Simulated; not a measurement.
A series of calculations on CH4BClOS

## 1. Relaxation

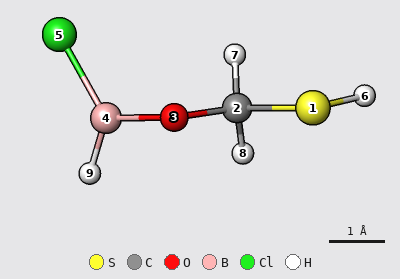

This is the input geometry for a relaxation of CH4BClOS. The picture is a ball-and-stick view, seen at a tilt.

The run was meant to prepare an end point of a later path (torsion) calculation, from a guessed geometry; whether the relaxed structure still is that end point isn't judged here.

Computed with RKS r2SCAN-D4/def2-SVP.

Input
```yaml
crystal:
  periodic: [false, false, false]
  atoms:
    - { symbol: S, position_ang: [-2.3093, 0.1706, -0.0596] }
    - { symbol: C, position_ang: [-0.5891, -0.0552, 0.2133] }
    - { symbol: O, position_ang: [0.0667, 0.1387, -1.0151] }
    - { symbol: B, position_ang: [1.6109, -0.0707, -0.7735] }
    - { symbol: Cl, position_ang: [2.6342, 1.3332, -0.3644] }
    - { symbol: H, position_ang: [-2.6818, -0.0282, 1.2727] }
    - { symbol: H, position_ang: [-0.2274, 0.6838, 0.9898] }
    - { symbol: H, position_ang: [-0.4201, -1.0764, 0.5869] }
    - { symbol: H, position_ang: [2.0043, -1.1422, -0.8673] }
basis:
  gaussian: { orbitals: def2-SVP }
hamiltonian:
  xc: r2scan
  dispersion: d4
relax:
  f_tol: 0.015
  max_steps: 40
```

Run as
```bash
dft run input.yaml --threads 2 --pin off --max-ram 3072MiB --backend cpu --events-out ev --progress --plain --runs-dir out
```

What does the optimiser find from here?

Answer. The atom that moves furthest after the best rigid fit is H6 (1.61 Å). By element the largest moves are H 1.61 Å, O 1.40 Å, Cl 0.98 Å, S 0.66 Å, C 0.60 Å, B 0.34 Å. Some distances before and after: O3–B4 1.577 → 1.347 Å, S1–C2 1.756 → 1.817 Å, B4–H9 1.145 → 1.206 Å, S1–H6 1.398 → 1.352 Å. Among the angles between lasting bonds that change: C2–O3–B4 107.7° → 120.8°, O3–B4–H9 116.6° → 122.6°, S1–C2–O3 107.7° → 113.5°. Among other motions, groups turn about S1–C2 by about 110°, C2–O3 by about 95°, O3–B4 by about 90°. Over 26 accepted moves (28 points after the start) the energy falls by 1.560 eV. The largest force component goes from 4.4 to 0.012 eV/Å. The line search rejected the trial steps at points 26, 27 of the run, counted from 0.

Final geometry:

```xyz
9

S    -1.9872   -0.3648   -0.2813
C    -0.4803   -0.3251    0.7336
O     0.5102    0.5577    0.2400
B     1.3650    0.1654   -0.7240
Cl    2.5121    1.3515   -1.3324
H    -2.3728    0.9005   -0.0031
H    -0.7204   -0.0059    1.7572
H    -0.1188   -1.3668    0.7520
H     1.3806   -0.9589   -1.1591
```

The end point in the same view:

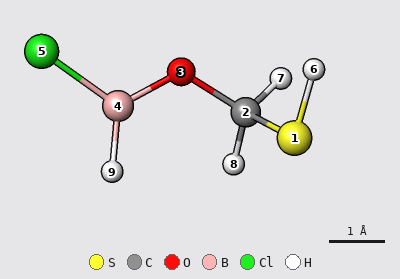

## 2. Relaxation

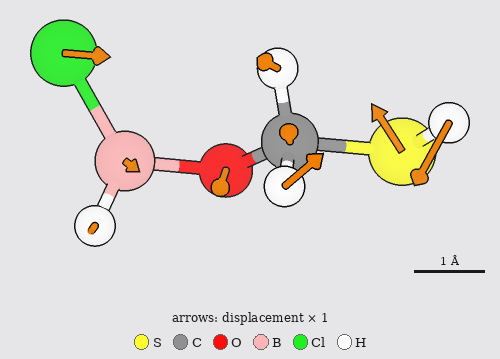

A relaxation of CH₄BClOS. The starting structure is drawn; orange arrows show the displacements, at their true length. The two geometries are superimposed by the best rigid fit.

A ball-and-stick model, seen at a tilt.

The run was meant to prepare an end point of a later path (torsion) calculation, from a guessed geometry; whether the relaxed structure still is that end point isn't judged here.

Method: RKS r2SCAN-D4/def2-SVP.

Input file:
```yaml
crystal:
  periodic: [false, false, false]
  atoms:
    - { symbol: S, position_ang: [-2.3093, 0.1706, -0.0596] }
    - { symbol: C, position_ang: [-0.5891, -0.0552, 0.2133] }
    - { symbol: O, position_ang: [0.0667, 0.1387, -1.0151] }
    - { symbol: B, position_ang: [1.6109, -0.0707, -0.7735] }
    - { symbol: Cl, position_ang: [2.30773, -1.70786, -0.91348] }
    - { symbol: H, position_ang: [-2.6818, -0.0282, 1.2727] }
    - { symbol: H, position_ang: [-0.2274, 0.6838, 0.9898] }
    - { symbol: H, position_ang: [-0.4201, -1.0764, 0.5869] }
    - { symbol: H, position_ang: [2.22247, 0.86452, -0.52247] }
basis:
  gaussian: { orbitals: def2-SVP }
hamiltonian:
  xc: r2scan
  dispersion: d4
relax:
  f_tol: 0.015
  max_steps: 40
```

Run as
```bash
dft run input.yaml --threads 2 --pin off --max-ram 3072MiB --backend cpu --events-out ev --progress --plain --runs-dir out
```

Question: What happened in the run?

Answer: After 25 accepted moves (29 points after the start) the energy has fallen by 1.595 eV. Largest force component: 4.7 eV/Å at the start, 0.0083 eV/Å at the end. The line search rejected the trial steps at points 2, 12, 21, 26 of the run, counted from 0. The atom that moves furthest after the best rigid fit is H6 (1.58 Å). Largest moves by element: H 1.58 Å, O 1.22 Å, S 0.84 Å, Cl 0.82 Å, C 0.60 Å, B 0.30 Å. Some distances before and after: O3–B4 1.577 → 1.345 Å, S1–C2 1.756 → 1.815 Å, B4–H9 1.145 → 1.201 Å, S1–H6 1.398 → 1.352 Å. Among the angles between lasting bonds that change: C2–O3–B4 107.7° → 124.8°, S1–C2–O3 107.7° → 113.5°, Cl5–B4–H9 123.9° → 119.4°. Among other motions, groups turn about S1–C2 by about 105°, C2–O3 by about 95°, O3–B4 by about 90°.

## 3. Path

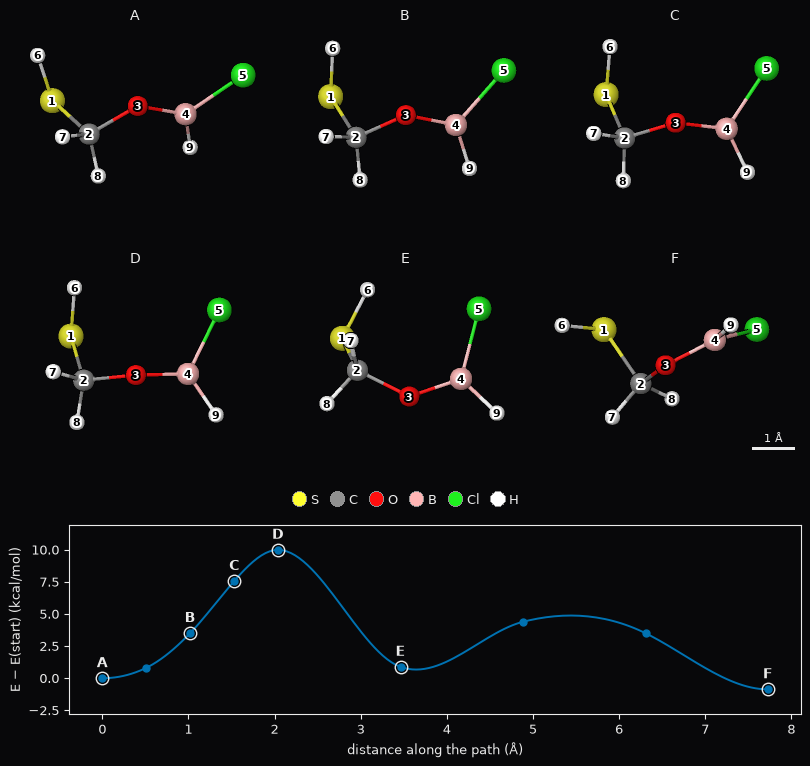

A nudged-elastic-band calculation for CH$_{4}$BClOS. Images are numbered from 0 (start) to 8 (end). Frames A to F are images 0, 2, 3, 4, 5, 8. A ball-and-stick model, seen face on.

Theory: RKS r2SCAN-D4/def2-SVP.

The input:
```yaml
crystal:
  periodic: [false, false, false]
  atoms:
    - { symbol: S, position_ang: [-1.976644, -0.446632, -0.235514] }
    - { symbol: C, position_ang: [-0.459198, -0.30744, 0.754529] }
    - { symbol: O, position_ang: [0.492963, 0.585374, 0.206543] }
    - { symbol: B, position_ang: [1.348765, 0.178651, -0.750643] }
    - { symbol: Cl, position_ang: [2.445158, 1.374417, -1.42955] }
    - { symbol: H, position_ang: [-2.403204, 0.816044, -0.010261] }
    - { symbol: H, position_ang: [-0.697275, 0.050521, 1.765756] }
    - { symbol: H, position_ang: [-0.060742, -1.333905, 0.815653] }
    - { symbol: H, position_ang: [1.398578, -0.963428, -1.133712] }
basis:
  gaussian: { orbitals: def2-SVP }
hamiltonian:
  xc: r2scan
  dispersion: d4
neb:
  order_check: false
  images: 7
  f_tol: 0.05
  max_iterations: 60
  initial_path: idpp
  final_atoms:
    - { symbol: S, position_ang: [-1.92598366, -0.40600671, -0.35624165] }
    - { symbol: C, position_ang: [-0.44676886, -0.35945577, 0.69515527] }
    - { symbol: O, position_ang: [0.4900155, 0.63146174, 0.30976606] }
    - { symbol: B, position_ang: [1.41108607, 0.48110164, -0.65868837] }
    - { symbol: Cl, position_ang: [1.61117746, -1.04881019, -1.53003872] }
    - { symbol: H, position_ang: [-2.44284306, 0.76368021, 0.08251549] }
    - { symbol: H, position_ang: [-0.72794334, -0.14757507, 1.73538351] }
    - { symbol: H, position_ang: [-0.00923751, -1.36792655, 0.62579111] }
    - { symbol: H, position_ang: [2.1288984, 1.40713269, -0.9208417] }
```

Run as
```bash
dft run input.yaml --threads 2 --pin off --max-ram 3072MiB --backend cpu --events-out ev --progress --plain --runs-dir out
```

Question: Describe the mechanism and the energy profile.

Answer: The highest point, image 4, lies 10.0 kcal/mol above the start and 10.9 kcal/mol above the end; the end is at −0.9 kcal/mol relative to the start. The profile has 2 maxima (images 4, 6) with a dip at image 5 (+0.9 kcal/mol), so the process runs in steps. The path has more than one stage, and so few images may leave a stage unresolved. No bond forms or breaks between the ends. Among the angles between lasting bonds that change up to the highest image: C2–O3–B4 120.8° → 135.1°, Cl5–B4–H9 119.7° → 117.5°. The band converged in 37 iterations. The largest component of the band force went from 1.4 to 0.048 eV/Å. The climbing image converged on the top of the path. Its vibrational analysis gives one imaginary mode (205i cm⁻¹), as a transition state must have.

Cost: 15 min on 2 threads of Arm Neoverse V1, on a shared host, peak memory 0.16 GiB.
